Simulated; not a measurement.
# Where Te sits on Y(0001)

Te atoms on one face of a Y(0001) slab of four planes, one for every four atoms of the outermost plane. The atoms were relaxed with PBE. Deeper planes are drawn paler.

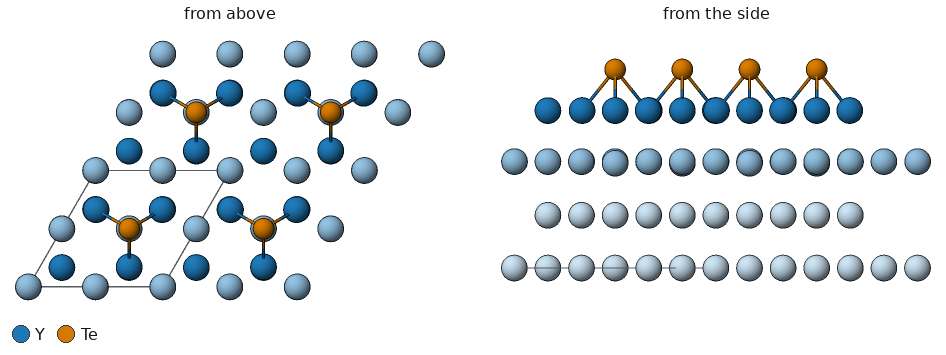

Each Te sits in a hollow between three atoms, 2.23 Å above the outermost plane of Y, with Te–Y distances of 3.04 Å. An atom of the second plane lies straight below, which makes it the hcp hollow. Whether another site would be lower in energy isn't told by this run.

Measured cost: 3.2 min on 4 threads of Arm Neoverse V1, shared host (relaxation of atoms and DOS, PBE, Y16Te, 17 atoms, k-mesh 5×5×1, cutoff 420 eV).
